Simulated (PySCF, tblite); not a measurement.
# AlH10O3PSeSi2, an adsorbate on a surface model (P on Si): infrared bands, interaction energy, NMR shifts and core binding energies, part 2 of 4

tblite 0.8.0 and PySCF 2.14.0. Atoms count from 0, parts from 1. The steps go on from the part before.

## Step 4: Counterpoise and decomposition: PBE0-D3(BJ)/def2-SVP

What the job is given:

```
{"job": {"kind": "inter", "xc": "PBE0", "basis": "def2-SVP", "disp": "d3bj", "pairs": false}, "charge": 0, "multiplicity": 1, "parts": [{"atoms": "0-14", "charge": 0, "multiplicity": 1}, {"atoms": "15-17", "charge": 0, "multiplicity": 1}]}
Si     1.627352     0.551415    -1.908008
P      1.549715    -1.020661    -0.306950
Si     2.015028     0.191159     1.518656
O     -0.087219    -1.120693    -0.095257
Al    -1.626865    -0.498200    -0.323726
O     -2.914961    -1.367447     0.239747
O     -1.736460     0.970425    -1.080676
H      3.041605     0.627166    -2.278773
H      1.148661     1.875496    -1.494894
H      0.813392     0.048891    -3.024260
H      3.436617     0.533663     1.442742
H      1.192395     1.408165     1.610113
H      1.742252    -0.650339     2.691745
H     -3.040643    -2.212254     0.651005
H     -2.444211     1.535400    -1.361704
Se     0.805634    -3.352861    -3.265662
H      1.278899    -4.614158    -2.761827
H      1.133495    -2.676825    -2.031742
```

With the program's defaults for keys left out, this is: PBE0-D3(BJ)/def2-SVP interaction energy, counterpoise and uncorrected, gas phase.

What it wrote:

```text
part 1, own basis, geometry of the cluster
coarse grid: 14720 points
cycle   1  E = -1391.6657324068  dE =  5.932e-01  |g| = 1.223e+00  |ddm| = 3.878e+00
cycle   2  E = -1391.2248832838  dE =  4.408e-01  |g| = 1.915e+00  |ddm| = 2.247e+00
cycle   3  E = -1391.9411975919  dE = -7.163e-01  |g| = 1.589e-01  |ddm| = 1.563e+00
cycle   4  E = -1391.9445775528  dE = -3.380e-03  |g| = 1.026e-01  |ddm| = 1.988e-01
cycle   5  E = -1391.9466273121  dE = -2.050e-03  |g| = 9.154e-03  |ddm| = 7.611e-02
cycle   6  E = -1391.9466479343  dE = -2.062e-05  |g| = 1.776e-03  |ddm| = 1.164e-02
cycle   7  E = -1391.9466490450  dE = -1.111e-06  |g| = 5.534e-04  |ddm| = 3.132e-03
final grid: 124272 points
cycle   8  E = -1392.1355929295  dE = -1.777e-05  |g| = 8.808e-03  |ddm| = 2.415e-02
cycle   9  E = -1392.1355731291  dE =  1.980e-05  |g| = 1.354e-02  |ddm| = 1.593e-02
cycle  10  E = -1392.1356076141  dE = -3.449e-05  |g| = 8.995e-04  |ddm| = 9.771e-03
cycle  11  E = -1392.1356077738  dE = -1.597e-07  |g| = 2.728e-04  |ddm| = 8.873e-04
cycle  12  E = -1392.1356077872  dE = -1.341e-08  |g| = 4.933e-05  |ddm| = 2.216e-04
cycle  13  E = -1392.1356077879  dE = -6.762e-10  |g| = 1.542e-05  |ddm| = 9.021e-05
converged SCF energy = -1392.1356077879

part 2, own basis, geometry of the cluster
coarse grid: 12280 points
cycle   1  E = -2402.1583750314  dE = -9.421e-01  |g| = 1.473e-01  |ddm| = 1.508e+00
cycle   2  E = -2402.1619726648  dE = -3.598e-03  |g| = 9.804e-02  |ddm| = 3.981e-01
cycle   3  E = -2402.1655714047  dE = -3.599e-03  |g| = 2.679e-02  |ddm| = 1.801e-01
cycle   4  E = -2402.1656558016  dE = -8.440e-05  |g| = 2.346e-03  |ddm| = 2.149e-02
cycle   5  E = -2402.1656564795  dE = -6.779e-07  |g| = 6.285e-04  |ddm| = 2.492e-03
final grid: 23824 points
cycle   6  E = -2402.1656453775  dE = -6.240e-08  |g| = 4.685e-04  |ddm| = 1.116e-03
cycle   7  E = -2402.1656454014  dE = -2.392e-08  |g| = 3.619e-04  |ddm| = 6.976e-04
cycle   8  E = -2402.1656454238  dE = -2.243e-08  |g| = 1.479e-05  |ddm| = 2.674e-04
cycle   9  E = -2402.1656454239  dE = -5.548e-11  |g| = 1.685e-06  |ddm| = 1.431e-05
converged SCF energy = -2402.1656454239

part 1, own basis, relaxed alone
coarse grid: 14720 points
cycle   1  E = -1391.6662498962  dE =  5.988e-01  |g| = 1.223e+00  |ddm| = 3.878e+00
cycle   2  E = -1391.2225815416  dE =  4.437e-01  |g| = 1.918e+00  |ddm| = 2.253e+00
cycle   3  E = -1391.9417748570  dE = -7.192e-01  |g| = 1.579e-01  |ddm| = 1.568e+00
cycle   4  E = -1391.9450769285  dE = -3.302e-03  |g| = 1.034e-01  |ddm| = 2.001e-01
cycle   5  E = -1391.9471663263  dE = -2.089e-03  |g| = 9.134e-03  |ddm| = 7.702e-02
cycle   6  E = -1391.9471868094  dE = -2.048e-05  |g| = 1.717e-03  |ddm| = 1.149e-02
cycle   7  E = -1391.9471878826  dE = -1.073e-06  |g| = 4.600e-04  |ddm| = 2.987e-03
final grid: 124272 points
cycle   8  E = -1392.1358308228  dE = -1.738e-05  |g| = 8.716e-03  |ddm| = 2.518e-02
cycle   9  E = -1392.1358116829  dE =  1.914e-05  |g| = 1.333e-02  |ddm| = 1.590e-02
cycle  10  E = -1392.1358452719  dE = -3.359e-05  |g| = 8.980e-04  |ddm| = 9.749e-03
cycle  11  E = -1392.1358454310  dE = -1.590e-07  |g| = 2.859e-04  |ddm| = 9.058e-04
cycle  12  E = -1392.1358454457  dE = -1.474e-08  |g| = 5.205e-05  |ddm| = 2.298e-04
cycle  13  E = -1392.1358454465  dE = -7.583e-10  |g| = 1.639e-05  |ddm| = 9.715e-05
converged SCF energy = -1392.1358454465

part 2, own basis, relaxed alone
coarse grid: 12280 points
cycle   1  E = -2402.1583263818  dE = -9.380e-01  |g| = 1.466e-01  |ddm| = 1.510e+00
cycle   2  E = -2402.1618751782  dE = -3.549e-03  |g| = 9.720e-02  |ddm| = 3.962e-01
cycle   3  E = -2402.1654056795  dE = -3.531e-03  |g| = 2.662e-02  |ddm| = 1.790e-01
cycle   4  E = -2402.1654903195  dE = -8.464e-05  |g| = 2.345e-03  |ddm| = 2.151e-02
cycle   5  E = -2402.1654909904  dE = -6.709e-07  |g| = 6.329e-04  |ddm| = 2.488e-03
final grid: 23824 points
cycle   6  E = -2402.1654597240  dE = -6.359e-08  |g| = 4.722e-04  |ddm| = 1.122e-03
cycle   7  E = -2402.1654597486  dE = -2.454e-08  |g| = 3.633e-04  |ddm| = 7.050e-04
cycle   8  E = -2402.1654597718  dE = -2.325e-08  |g| = 1.401e-05  |ddm| = 2.710e-04
cycle   9  E = -2402.1654597719  dE = -5.411e-11  |g| = 1.412e-06  |ddm| = 1.400e-05
converged SCF energy = -2402.1654597719

cluster
final grid: 148088 points
cycle   1  E = -3794.3039296304  dE = -7.598e-03  |g| = 2.843e-02  |ddm| = 5.090e-01
cycle   2  E = -3794.3039437119  dE = -1.408e-05  |g| = 3.137e-02  |ddm| = 9.866e-02
cycle   3  E = -3794.3042704499  dE = -3.267e-04  |g| = 7.131e-03  |ddm| = 5.057e-02
cycle   4  E = -3794.3042796482  dE = -9.198e-06  |g| = 2.750e-03  |ddm| = 7.809e-03
cycle   5  E = -3794.3042814252  dE = -1.777e-06  |g| = 5.641e-04  |ddm| = 3.762e-03
cycle   6  E = -3794.3042815232  dE = -9.799e-08  |g| = 1.138e-04  |ddm| = 9.950e-04
cycle   7  E = -3794.3042815280  dE = -4.848e-09  |g| = 3.170e-05  |ddm| = 2.417e-04
cycle   8  E = -3794.3042815284  dE = -3.292e-10  |g| = 1.164e-05  |ddm| = 5.915e-05
converged SCF energy = -3794.3042815284

part 1 in the basis of the cluster
final grid: 148088 points
cycle   1  E = -1392.1370935715  dE = -1.487e-03  |g| = 3.288e-03  |ddm| = 3.334e-01
cycle   2  E = -1392.1370994282  dE = -5.857e-06  |g| = 2.065e-03  |ddm| = 1.620e-02
cycle   3  E = -1392.1371000821  dE = -6.539e-07  |g| = 1.549e-03  |ddm| = 3.469e-03
cycle   4  E = -1392.1371005572  dE = -4.751e-07  |g| = 3.425e-04  |ddm| = 1.376e-03
cycle   5  E = -1392.1371005895  dE = -3.228e-08  |g| = 5.452e-05  |ddm| = 4.468e-04
cycle   6  E = -1392.1371005900  dE = -5.548e-10  |g| = 2.522e-05  |ddm| = 6.342e-05
converged SCF energy = -1392.1371005900

part 2 in the basis of the cluster
final grid: 148088 points
cycle   1  E = -2402.1662957964  dE = -6.551e-04  |g| = 3.289e-03  |ddm| = 1.719e-01
cycle   2  E = -2402.1663032386  dE = -7.442e-06  |g| = 2.114e-03  |ddm| = 1.691e-02
cycle   3  E = -2402.1663043556  dE = -1.117e-06  |g| = 6.477e-04  |ddm| = 3.674e-03
cycle   4  E = -2402.1663044324  dE = -7.681e-08  |g| = 1.028e-04  |ddm| = 9.407e-04
cycle   5  E = -2402.1663044360  dE = -3.599e-09  |g| = 1.389e-05  |ddm| = 1.688e-04
cycle   6  E = -2402.1663044361  dE = -6.048e-11  |g| = 2.678e-06  |ddm| = 2.135e-05
converged SCF energy = -2402.1663044361

Interaction energy (kcal/mol)
  counterpoise       -2.972
  uncorrected        -4.325
  dispersion part    -2.421
  deformation         0.105
  binding            -2.866

Decomposition of the uncorrected value (kcal/mol)
  electrostatic      -4.059
  Pauli               7.143
  orbital            -4.989
  dispersion         -2.421

Charge of each part in the cluster: 0.020 -0.020
```

It took 78 s on 1 thread of Arm Neoverse V1, shared host; peak memory 0.7 GiB.

Contacts at this geometry (a selection, picked against the atoms' radii; other short pairs can be missing):

```
   atoms  distance (Å)  kind (by distance and angle)  angle (°)
H17···P1          2.43                 hydrogen bond        165
```

The decomposition goes in steps from the parts' own densities: electrostatics between them unchanged, then the rise on making their orbitals orthogonal (called Pauli here; it holds the exchange-correlation between the parts too, so it can be small or negative at long range), then orbital relaxation, then the dispersion term. Charges of the parts share the cluster's density out in proportion to the parts' own densities.

The SCF energies in the log hold no dispersion term; the tabulated energies do.

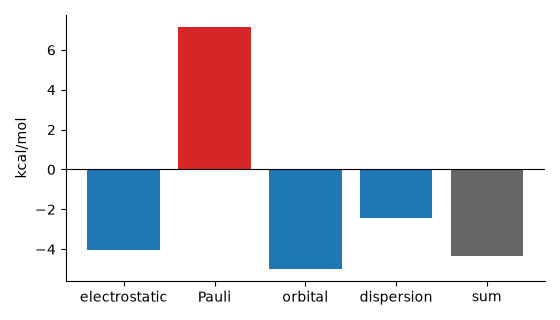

The terms of the uncorrected interaction energy.

The parts:

```
part                            SMILES  deformation (kcal/mol)  HOMO alone (eV)  charge in the cluster (e)
   1  [OH][Al]([OH])[O]P([SiH3])[SiH3]                    0.22            -6.38                      0.020
   2                            [SeH2]                   -0.12            -6.92                     -0.020
```

A deformation below zero shows that the part was relaxed at another level.

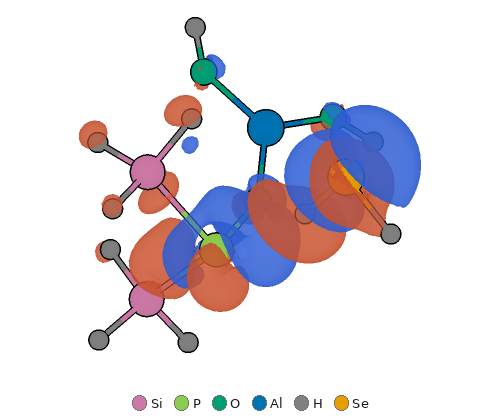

Density of the cluster less that of its parts, at ±0.002 e/Å³ (gain blue, loss red).

## Step 5: NMR shieldings: PBE0/pcSseg-1

The job, as its differences from that of step 4:

```diff
@@ -1,2 +1,2 @@
-{"job": {"kind": "inter", "xc": "PBE0", "basis": "def2-SVP", "disp": "d3bj", "pairs": false}, "charge": 0, "multiplicity": 1, "parts": [{"atoms": "0-14", "charge": 0, "multiplicity": 1}, {"atoms": "15-17", "charge": 0, "multiplicity": 1}]}
+{"job": {"kind": "nmr", "xc": "PBE0", "basis": "pcSseg-1"}, "charge": 0, "multiplicity": 1, "parts": [{"atoms": "0-14", "charge": 0, "multiplicity": 1}, {"atoms": "15-17", "charge": 0, "multiplicity": 1}]}
 Si     1.627352     0.551415    -1.908008
```

Method: GIAO PBE0/pcSseg-1 NMR shielding, non-relativistic, gas phase.

What it wrote:

```text
coarse grid: 73184 points
cycle   1  E = -3794.5262908120  dE = -3.960e-01  |g| = 1.435e+00  |ddm| = 4.011e+00
cycle   2  E = -3794.0590333742  dE =  4.673e-01  |g| = 2.047e+00  |ddm| = 2.089e+00
cycle   3  E = -3794.8137572436  dE = -7.547e-01  |g| = 2.614e-01  |ddm| = 1.585e+00
cycle   4  E = -3794.8230450841  dE = -9.288e-03  |g| = 1.251e-01  |ddm| = 2.448e-01
cycle   5  E = -3794.8256363369  dE = -2.591e-03  |g| = 3.243e-02  |ddm| = 9.470e-02
cycle   6  E = -3794.8257967797  dE = -1.604e-04  |g| = 3.749e-03  |ddm| = 1.840e-02
cycle   7  E = -3794.8257981423  dE = -1.363e-06  |g| = 8.823e-04  |ddm| = 3.847e-03
final grid: 148088 points
cycle   8  E = -3794.8258108027  dE = -9.333e-08  |g| = 9.958e-04  |ddm| = 2.377e-03
cycle   9  E = -3794.8258107760  dE =  2.665e-08  |g| = 1.153e-03  |ddm| = 1.844e-03
cycle  10  E = -3794.8258109239  dE = -1.479e-07  |g| = 1.063e-04  |ddm| = 8.674e-04
cycle  11  E = -3794.8258109259  dE = -1.965e-09  |g| = 1.942e-05  |ddm| = 8.278e-05
cycle  12  E = -3794.8258109260  dE = -6.366e-11  |g| = 3.772e-06  |ddm| = 1.940e-05
converged SCF energy = -3794.8258109260

GIAO shielding tensors (ppm)
atom      isotropic    diamagn.    paramagn.     s11        s22        s33       span
  0 Si     422.861     881.202    -458.340    378.781    425.826    463.976     85.195
  1 P      303.150     967.412    -664.262     25.919    197.373    686.158    660.238
  2 Si     422.257     880.516    -458.259    363.578    431.881    471.312    107.733
  3 O      408.851     400.807       8.044    335.817    408.063    482.673    146.856
  4 Al     486.876     798.989    -312.113    412.502    507.514    540.611    128.109
  5 O      331.187     390.107     -58.920    306.882    313.026    373.653     66.770
  6 O      335.129     389.244     -54.115    306.307    320.798    378.282     71.975
  7 H       27.793      29.543      -1.749     24.409     25.314     33.657      9.248
  8 H       27.164      30.352      -3.188     24.163     25.612     31.717      7.554
  9 H       27.487      30.560      -3.072     24.358     27.467     30.637      6.279
 10 H       27.563      28.959      -1.397     24.228     24.938     33.523      9.294
 11 H       27.397      30.096      -2.699     23.708     26.619     31.863      8.155
 12 H       27.259      29.357      -2.098     23.660     25.515     32.602      8.943
 13 H       29.906      32.723      -2.817     21.317     23.202     45.199     23.883
 14 H       30.316      32.280      -1.964     21.228     22.595     47.125     25.896
 15 Se    2136.736    3000.123    -863.387   1861.195   1981.324   2567.690    706.496
 16 H       30.859      29.563       1.296     21.145     25.298     46.132     24.987
 17 H       28.153      30.062      -1.910     15.579     20.644     48.235     32.655

== part 1 alone, relaxed ==
coarse grid: 14720 points
cycle   1  E = -1392.2667497306  dE =  6.234e-01  |g| = 1.270e+00  |ddm| = 3.662e+00
cycle   2  E = -1391.8001075935  dE =  4.666e-01  |g| = 2.005e+00  |ddm| = 2.059e+00
cycle   3  E = -1392.5439090851  dE = -7.438e-01  |g| = 1.616e-01  |ddm| = 1.511e+00
cycle   4  E = -1392.5470635221  dE = -3.154e-03  |g| = 1.085e-01  |ddm| = 1.842e-01
cycle   5  E = -1392.5491594068  dE = -2.096e-03  |g| = 9.859e-03  |ddm| = 6.890e-02
cycle   6  E = -1392.5491791298  dE = -1.972e-05  |g| = 1.668e-03  |ddm| = 1.114e-02
cycle   7  E = -1392.5491799848  dE = -8.550e-07  |g| = 4.825e-04  |ddm| = 2.912e-03
final grid: 124272 points
cycle   8  E = -1392.6188171600  dE = -1.713e-05  |g| = 9.964e-03  |ddm| = 2.028e-02
cycle   9  E = -1392.6187935672  dE =  2.359e-05  |g| = 1.531e-02  |ddm| = 1.491e-02
cycle  10  E = -1392.6188335937  dE = -4.003e-05  |g| = 1.002e-03  |ddm| = 9.489e-03
cycle  11  E = -1392.6188337628  dE = -1.691e-07  |g| = 3.780e-04  |ddm| = 9.068e-04
cycle  12  E = -1392.6188337864  dE = -2.354e-08  |g| = 5.957e-05  |ddm| = 2.227e-04
cycle  13  E = -1392.6188337871  dE = -6.883e-10  |g| = 1.642e-05  |ddm| = 8.695e-05
converged SCF energy = -1392.6188337871

GIAO shielding tensors (ppm)
atom      isotropic    diamagn.    paramagn.     s11        s22        s33       span
  0 Si     423.017     880.772    -457.756    378.503    420.403    470.143     91.640
  1 P      302.192     966.419    -664.227      9.039    191.154    706.382    697.342
  2 Si     422.422     880.887    -458.465    360.520    432.750    473.996    113.475
  3 O      409.890     400.133       9.757    333.920    410.916    484.834    150.914
  4 Al     485.623     798.185    -312.563    410.951    510.161    535.757    124.806
  5 O      331.076     389.218     -58.142    306.510    313.127    373.590     67.080
  6 O      335.670     388.491     -52.821    307.488    320.747    378.775     71.287
  7 H       27.749      29.461      -1.712     24.514     25.093     33.640      9.127
  8 H       27.107      30.192      -3.085     24.290     25.964     31.067      6.777
  9 H       27.329      29.925      -2.597     24.780     25.541     31.665      6.885
 10 H       27.641      29.359      -1.717     24.354     25.121     33.448      9.094
 11 H       27.558      30.518      -2.960     24.113     26.966     31.596      7.483
 12 H       27.340      29.573      -2.233     24.006     25.354     32.662      8.656
 13 H       29.972      32.178      -2.207     21.311     23.090     45.513     24.202
 14 H       30.287      31.827      -1.540     21.218     22.802     46.841     25.623

== part 2 alone, relaxed ==
coarse grid: 12280 points
cycle   1  E = -2402.1901862707  dE = -1.052e+00  |g| = 6.470e-01  |ddm| = 1.520e+00
cycle   2  E = -2402.1982373210  dE = -8.051e-03  |g| = 3.274e-01  |ddm| = 2.757e-01
cycle   3  E = -2402.2040087136  dE = -5.771e-03  |g| = 5.647e-02  |ddm| = 1.274e-01
cycle   4  E = -2402.2042202216  dE = -2.115e-04  |g| = 8.119e-03  |ddm| = 3.617e-02
cycle   5  E = -2402.2042332736  dE = -1.305e-05  |g| = 1.229e-03  |ddm| = 1.178e-02
cycle   6  E = -2402.2042337716  dE = -4.979e-07  |g| = 1.230e-04  |ddm| = 1.411e-03
final grid: 23824 points
cycle   7  E = -2402.2042256336  dE = -3.747e-09  |g| = 8.861e-05  |ddm| = 2.649e-04
cycle   8  E = -2402.2042256343  dE = -7.076e-10  |g| = 8.815e-05  |ddm| = 1.731e-04
cycle   9  E = -2402.2042256351  dE = -8.313e-10  |g| = 7.276e-06  |ddm| = 6.418e-05
converged SCF energy = -2402.2042256351

GIAO shielding tensors (ppm)
atom      isotropic    diamagn.    paramagn.     s11        s22        s33       span
  0 Se    2169.160    2998.761    -829.601   1863.505   2041.578   2602.396    738.890
  1 H       30.896      29.610       1.286     21.781     24.886     46.020     24.238
  2 H       30.891      29.603       1.289     21.779     24.884     46.011     24.232
```

Run time: 95 s. Hardware: 1 thread of Arm Neoverse V1, shared host; peak memory 1.1 GiB.

Shifts follow as δ = σ(reference) − σ, with reference shieldings (ppm) from runs at the same level and on the same kind of geometry: $^{1}$H TMS 31.72, $^{29}$Si TMS 349.2, $^{17}$O H2O 336.1, $^{31}$P H3PO4 318.4, $^{77}$Se Me2Se 1758, $^{27}$Al AlH4- 490.0. The references are single molecules in the gas phase, so shifts against H2O, NH3, PH3, H3PO4 or CFCl3 are not on the usual liquid scales and can be off by tens of ppm. Shifts against hydride references such as AlH4− lie on their own scale.

```
atoms                         environment  σ (ppm)  δ (ppm)
   H8   hydrogen on a silicon bonded to P    27.16     4.55
  H12   hydrogen on a silicon bonded to P    27.26     4.46
  H11   hydrogen on a silicon bonded to P    27.40     4.32
   H9   hydrogen on a silicon bonded to P    27.49     4.23
  H10   hydrogen on a silicon bonded to P    27.56     4.15
   H7   hydrogen on a silicon bonded to P    27.79     3.92
  H17              hydrogen on a selenium    28.15     3.56
  H13  hydrogen on an oxygen bonded to Al    29.91     1.81
  H14  hydrogen on an oxygen bonded to Al    30.32     1.40
  H16              hydrogen on a selenium    30.86     0.86
  Si2            silicon bonded to P, 3 H    422.3    -73.1
  Si0            silicon bonded to P, 3 H    422.9    -73.7
   P1        phosphorus bonded to O, 2 Si    303.1     15.2
   O5              oxygen bonded to Al, H    331.2      4.9
   O6              oxygen bonded to Al, H    335.1      1.0
   O3              oxygen bonded to Al, P    408.9    -72.8
  Al4             aluminium bonded to 3 O    486.9      3.1
 Se15              selenium bonded to 2 H     2137     -378
```

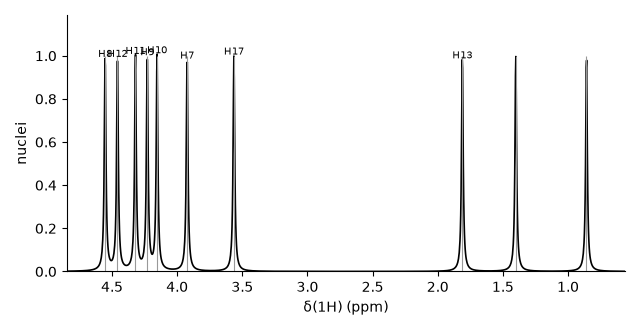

$^{1}$H lines at the computed shifts, without couplings. Lines are broadened to a width of 0.01 ppm (Lorentzian).

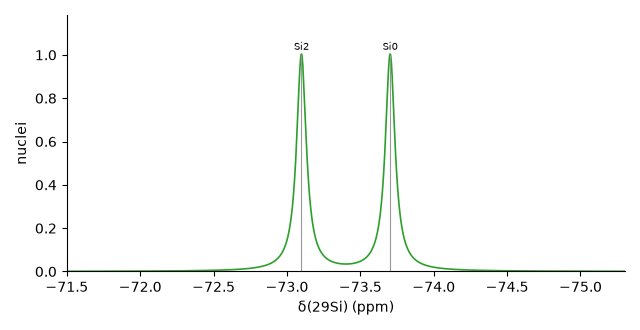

$^{29}$Si lines at the computed shifts, without couplings. Lines are broadened to a width of 0.08 ppm (Lorentzian).

The run also stored atomic charges by several schemes (e):

```
atoms  Mulliken    IAO  Hirshfeld  ESP fit
  Si0      0.29   0.38       0.24     0.05
   P1     -0.02   0.25       0.07     0.03
  Si2      0.34   0.40       0.25     0.24
   O3     -0.84  -0.88      -0.34    -0.54
  Al4      1.34   1.37       0.69     1.39
   O5     -0.65  -0.83      -0.40    -0.94
   O6     -0.65  -0.83      -0.38    -0.88
 Se15     -0.27  -0.14      -0.07    -0.24
```

Hirshfeld charges:

Si0 0.24; P1 0.07; Si2 0.25; O3 -0.34; Al4 0.69; O5 -0.40; O6 -0.38; H7 -0.08; H8 -0.07; H9 -0.07; H10 -0.07; H11 -0.07; H12 -0.07; H13 0.18; H14 0.18; Se15 -0.07; H16 0.03; H17 0.00

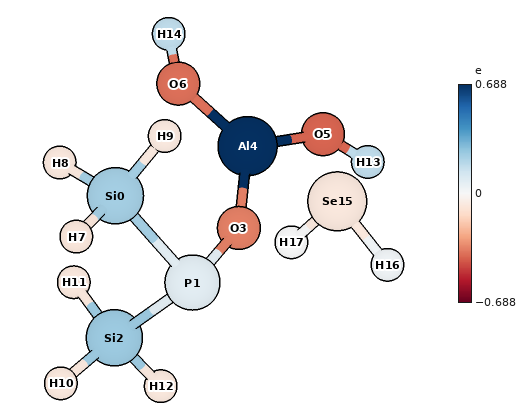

Hirshfeld charges, as colours on the atoms.

Mayer bond orders: Si0–P1 0.92, P1–Si2 0.93, P1–O3 0.79, O3–Al4 0.80, Al4–O5 0.98, Al4–O6 0.94.

Against the parts alone, each relaxed by itself:

```
atom  σ alone (ppm)  σ in the cluster  shift on binding (ppm)
Se15        2169.16           2136.74                  +32.42
 Al4         485.62            486.88                   -1.25
  O3         409.89            408.85                   +1.04
  P1         302.19            303.15                   -0.96
  O6         335.67            335.13                   +0.54
 H17          30.89             28.15                   +2.74
 H11          27.56             27.40                   +0.16
  H9          27.33             27.49                   -0.16
 H12          27.34             27.26                   +0.08
```

(Continued in part 3 of 4.)
